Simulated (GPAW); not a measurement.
Two runs on BeS (honeycomb monolayer).

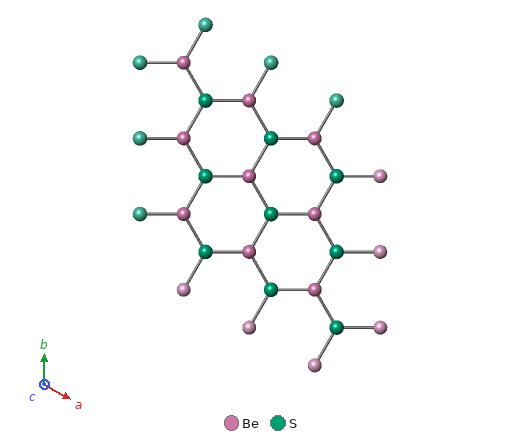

The structure (beryllium pink, sulfur teal). 3×3×1 cells are drawn. Some periodic images of atoms are drawn too.

The cell holds 2 atoms: 1 Be and 1 S. Its edges and angles: a = 3.418 Å, b = 3.418 Å, c = 11.400 Å, α = 90.0°, β = 90.0°, γ = 120.0°. Vacuum lies along c.

```xyz
2
Lattice="3.4179 0.0000 0.0000 -1.7090 2.9600 0.0000 0.0000 0.0000 11.4000" Properties=species:S:1:pos:R:3
Be    0.0000    1.9733    5.6973
S     1.7090    0.9867    5.7027
```

The structure was relaxed with LDA. The runs that relaxed it are not among those shown.

The first (GPAW, one-shot HSE06 on LDA, PAW, 12×12×1 mesh, static) moved the gap on the mesh from 4.29 eV to 5.64 eV.

What gap does the second give (GPAW, G0W0 on LDA, PAW, 12×12×1 mesh, 121 bands, screening to 60 eV, full frequency, Hilbert transform)?

7.02 eV, that is +1.38 eV from the first. The hybrid holds a fixed share of exchange, while G0W0 computes the screening of this system.

These stock PAW sets were not made for GW.

In the G0W0 run levels were corrected at 3 k points alone, so a gap called «on the mesh» is the least over those, and an edge elsewhere would be missed.

Measured cost of this study's runs, whether or not they are used above (GPAW, BeS, 2 atoms, k-mesh 12×12×1, cutoff 600 eV), all on 4 MPI ranks of Arm Neoverse V1, shared host:

| run | level | bands | screening cutoff | frequencies | wall time |
| --- | --- | --- | --- | --- | --- |
| SCF | LDA | – | – | – | 6 s |
| states at fixed density | LDA | 271 | – | – | 4.3 min |
| G0W0 | LDA | 121 | 60 eV | full frequency | 3.7 min |
| hybrid levels | HSE06 on LDA | – | – | – | 5 s |

Each time is that of one step. Some steps read the files of earlier runs, which need not all be listed here.

[Paths, hosts, dates, memory and timing lines, banners, echoed tables and standing remarks are left out of the program output.]

[Logs are printed without paths, hosts, clocks, repeated set-up lines and the standing remarks that a program may print on its own settings, such as how far it seeks lower states.]

[Runs of the session that timed out or met a known fault of the program may be left out.]

[Hosts, paths, dates, database ids (printed as entryN), source tags and the programs' standing remarks are cut or masked in the printed files.]
